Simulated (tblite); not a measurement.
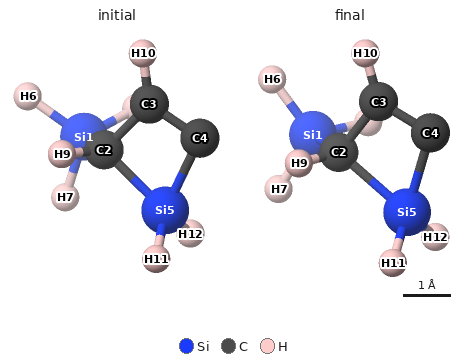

The structure of C$_{3}$H$_{7}$Si$_{2}$ (multiplicity 2) before (left) and after (right) a relaxation, at one scale.

The picture is a ball-and-stick view, seen from a free direction.

These are results of GFN2-xTB geometry optimisation, gas phase (tblite 0.8.0), not measurements. 

Describe what moved and what it gained.

The atom that moves furthest after the best rigid fit is an H atom (0.46 Å). By element the largest moves are H 0.46 Å, Si 0.21 Å, C 0.16 Å. Among the contacts that change: C–Si 1.841 → 1.955 Å, C–Si 1.821 → 1.882 Å, C–H 1.110 → 1.075 Å, C–C 1.475 → 1.509 Å. Among the angles between lasting bonds that change: Si–C–Si 109.6° → 118.5°, Si–C–H 118.9° → 111.0°, C–Si–H 113.8° → 119.9°. Among other motions, torsion angles change about C–Si by about 25°. Over 66 geometry steps the energy falls by 7.85 kcal/mol. Cost: 0.28 s on 1 thread of Arm Neoverse V2, with other jobs on the host.
